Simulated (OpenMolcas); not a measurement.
**C8H18 (octane), step by step**

Wanted: a single-point energy (HF/ANO-RCC-MB), then a single-point energy (CASSCF(2,2)/ANO-RCC-VDZ), then the energy (CASPT2(2,2)/ANO-RCC-VDZ) of C8H18 (octane). 

The results are computed with OpenMolcas 26.06.

### Step 1. Starting point

The species is C8H18 (26 atoms), meant as a singlet with charge 0. SMILES: `CCCCCCCC`. The coordinates come from a PBE0-D4/def2-TZVP relaxation. This is one conformer, not always the lowest.

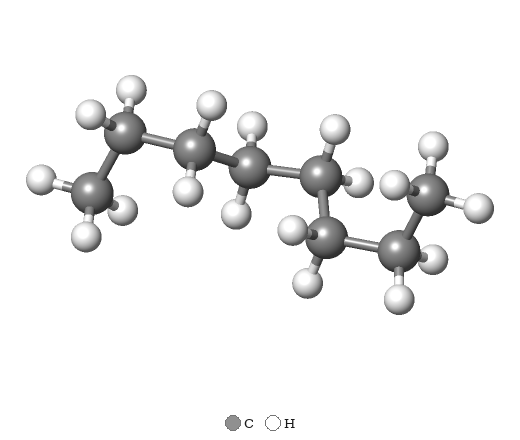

Viewed from a chosen angle; carbon grey, hydrogen white.

### Step 2. A single-point energy at HF/ANO-RCC-MB (DKH2) (run 1)

The input, struct.xyz:

```xyz
26

C     -3.122300     1.801100    -0.704100
C     -1.848700     2.402900    -0.132100
C     -0.784500     1.373600     0.226400
C     -0.226000     0.615500    -0.969400
C      0.937100    -0.307400    -0.629800
C      0.560600    -1.469800     0.277800
C      1.684400    -2.473900     0.500300
C      2.880400    -1.906700     1.248300
H     -3.553800     1.070500    -0.013100
H     -2.940500     1.290100    -1.652400
H     -3.876500     2.570100    -0.886800
H     -2.097600     2.980500     0.764400
H     -1.428800     3.120100    -0.847600
H     -1.204600     0.668200     0.952600
H      0.043900     1.878900     0.737700
H     -1.019900     0.026700    -1.442900
H      0.103100     1.343000    -1.721300
H      1.736400     0.283700    -0.168300
H      1.355500    -0.711600    -1.559500
H     -0.301400    -1.988800    -0.158600
H      0.226600    -1.091000     1.250500
H      1.288100    -3.329900     1.056600
H      2.011900    -2.867900    -0.469200
H      3.630600    -2.677700     1.438600
H      2.576600    -1.493500     2.214900
H      3.369100    -1.106900     0.687100
```

The input, step1.inp:

```
&GATEWAY
  Coord = struct.xyz
  Basis = ANO-RCC-MB
  Group = NoSym

&SEWARD

&SCF
  PrOrbitals = 1 1
```

Started as:

```bash
$ export MOLCAS_MEM=1860
$ pymolcas step1.inp > step1.log
```

Standard output:

```text
--- Start Module: gateway ---
[...]
--- Stop Module: gateway /rc=_RC_ALL_IS_WELL_ ---
--- Start Module: seward ---
[...]
      Basis functions           58
--- Stop Module: seward /rc=_RC_ALL_IS_WELL_ ---
[...]
--- Start Module: scf ---
[...]
       Convergence after   8 Iterations
[...]
::    Total SCF energy                               -313.2033381519
[...]
      Total spin, S                                     0.0000000000
[...]
      Total electronic charge=   66.000000
      Total            charge=   -0.000000
[...]
      Dipole Moment (debye):
      Origin of the operator (angstrom)=    0.0078    0.0034   -0.0176
                   X=  1.7302E-03               Y=  8.5522E-04               Z= -3.7422E-03           Total=  4.2106E-03
      Quadrupole Moment (debye*angstrom):
[...]
--- Stop Module: scf /rc=_RC_ALL_IS_WELL_ ---
[...]
```

It took 19 s on 1 thread of Arm Neoverse V1, shared host; peak memory 0.4 GiB.

### Step 3. The energy at CASSCF(2,2)/ANO-RCC-VDZ (DKH2, RICD fitting) (run 2)

struct.xyz is that of step 2.

The input, step2.inp:

```
&GATEWAY
 COORD = struct.xyz
 BASIS = ANO-RCC-MB
 GROUP = NoSym

&SEWARD

&RASSCF
 FILEORB = $CurrDir/step1.ScfOrb
 ALTER = 2
 1 29 33
 1 34 47
 SPIN = 1
 NACTEL = 2 0 0
 INACTIVE = 32
 RAS2 = 2
 ORBLISTING = Nothing
>>> COPY $Project.RunFile RUNFIL1
>>> COPY $Project.RasOrb INPORB

&GATEWAY
 COORD = struct.xyz
 BASIS = ANO-RCC-VDZ
 GROUP = NoSym
 RICD

&SEWARD
>>> COPY $Project.RunFile RUNFIL2

&EXPBAS

&RASSCF
 FILEORB = $Project.ExpOrb
 SPIN = 1
 NACTEL = 2 0 0
 INACTIVE = 32
 RAS2 = 2
 ORBLISTING = Nothing
```

Started as:

```bash
$ export MOLCAS_MEM=1860
$ pymolcas step2.inp > step2.log
```

Standard output:

```text
--- Start Module: gateway ---
[...]
--- Stop Module: gateway /rc=_RC_ALL_IS_WELL_ ---
[...]
      Basis functions           58
[...]
      Number of active orbitals                  2
[...]
      Spin quantum number                      0.0
[...]
      Active orbitals                            2
[...]
      Number of CSFs                             3
[...]
      Number of root(s) required                 1
[...]
      Convergence after 20 iterations
[...]
      printout of CI-coefficients larger than  0.05 for root  1
      energy=    -313.217793
      conf/sym  11     Coeff  Weight
             1  20   0.99544 0.99089
             3  02  -0.09542 0.00911
      Natural orbitals and occupation numbers for root  1
      sym 1:   1.981788   0.018212
      ************************************************************************************************************************
      *                                                    Final results                                                     *
[...]
::    RASSCF root number  1 Total energy:   -313.21779291
[...]
      Basis functions          108
[...]
--- Start Module: expbas ---
[...]
--- Stop Module: expbas /rc=_RC_ALL_IS_WELL_ ---
--- Start Module: rasscf ---
[...]
      Convergence after 10 iterations
[...]
      Natural orbitals and occupation numbers for root  1
      sym 1:   1.981368   0.018632
      ************************************************************************************************************************
      *                                                    Final results                                                     *
[...]
::    RASSCF root number  1 Total energy:   -313.49162298
[...]
      Total electronic charge=   66.000000
      Total            charge=   -0.000000
[...]
      Dipole Moment (debye):
      Origin of the operator (angstrom)=    0.0078    0.0034   -0.0176
                   X= -8.4380E-03               Y= -7.7253E-03               Z=  1.0910E-02           Total=  1.5809E-02
      Quadrupole Moment (debye*angstrom):
[...]
--- Stop Module: rasscf /rc=_RC_ALL_IS_WELL_ ---
[...]
```

It took 28 s on 1 thread of Arm Neoverse V1, shared host; peak memory 0.4 GiB.

### Step 4. A single-point energy at CASPT2(2,2)/ANO-RCC-VDZ (DKH2, RICD fitting, ipea shift 0.25 Eh, pt2 variant SS) (run 3)

struct.xyz is that of step 3.

The input, step3.inp:

```
&GATEWAY
Coord = struct.xyz
Basis = ANO-RCC-VDZ
Group = NoSym
RICD
&SEWARD
&RASSCF
FileOrb = $CurrDir/step2.RasOrb
Spin = 1
Nactel = 2 0 0
Inactive = 32
Ras2 = 2
OrbListing = Nothing
&CASPT2
Imaginary = 0.2
```

Started as:

```bash
$ export MOLCAS_MEM=1860
$ pymolcas step3.inp > step3.log
```

Standard output:

```text
--- Start Module: gateway ---
[...]
--- Stop Module: gateway /rc=_RC_ALL_IS_WELL_ ---
[...]
      Basis functions          108
[...]
--- Start Module: rasscf ---
[...]
      Number of active orbitals                  2
[...]
      Spin quantum number                      0.0
[...]
      Active orbitals                            2
[...]
      Number of CSFs                             3
[...]
      Number of root(s) required                 1
[...]
      Convergence after  4 iterations
[...]
      printout of CI-coefficients larger than  0.05 for root  1
      energy=    -313.491623
      conf/sym  11     Coeff  Weight
             1  20   0.99533 0.99068
             3  02  -0.09652 0.00932
      Natural orbitals and occupation numbers for root  1
      sym 1:   1.981368   0.018632
      ************************************************************************************************************************
      *                                                    Final results                                                     *
[...]
::    RASSCF root number  1 Total energy:   -313.49162298
[...]
      Total electronic charge=   66.000000
      Total            charge=   -0.000000
[...]
      Dipole Moment (debye):
      Origin of the operator (angstrom)=    0.0078    0.0034   -0.0176
                   X= -8.4358E-03               Y= -7.7338E-03               Z=  1.0917E-02           Total=  1.5816E-02
      Quadrupole Moment (debye*angstrom):
[...]
--- Stop Module: rasscf /rc=_RC_ALL_IS_WELL_ ---
[...]
--- Start Module: caspt2 ---
[...]
      E2 (Variational):          -0.7202401934
      Total energy:            -314.2118631780
[...]
      Reference weight:           0.78829
[...]
::    CASPT2 Root  1     Total energy:   -314.21186318
[...]
--- Stop Module: caspt2 /rc=_RC_ALL_IS_WELL_ ---
[...]
```

Run time: 9.6 s. Hardware: 1 thread of Arm Neoverse V1, shared host; peak memory 0.083 GiB.

### Step 5. What came out

```
                                                      quantity          value
                            run 1, HF/ANO-RCC-MB: total energy  -313.20334 Eh
                           run 1, HF/ANO-RCC-MB: dipole moment         0.00 D
                             run 1, HF/ANO-RCC-MB: HOMO energy      -13.10 eV
                             run 1, HF/ANO-RCC-MB: LUMO energy       12.38 eV
                           run 1, HF/ANO-RCC-MB: HOMO–LUMO gap       25.48 eV
                  run 2, CASSCF(2,2)/ANO-RCC-VDZ: total energy  -313.49162 Eh
run 2, CASSCF(2,2)/ANO-RCC-VDZ: dipole moment (CASSCF density)         0.02 D
                  run 3, CASPT2(2,2)/ANO-RCC-VDZ: total energy  -314.21186 Eh
run 3, CASPT2(2,2)/ANO-RCC-VDZ: dipole moment (CASSCF density)         0.02 D
```

Mulliken charges (run 1, HF/ANO-RCC-MB) run from -0.47 on C8 to +0.15 on H11; they depend strongly on the basis. Mulliken charges (run 2, CASSCF(2,2)/ANO-RCC-VDZ) run from -0.24 on C8 to +0.12 on H16; they depend strongly on the basis. Mulliken charges (run 3, CASPT2(2,2)/ANO-RCC-VDZ) of the CASSCF density run from -0.24 on C8 to +0.12 on H16.
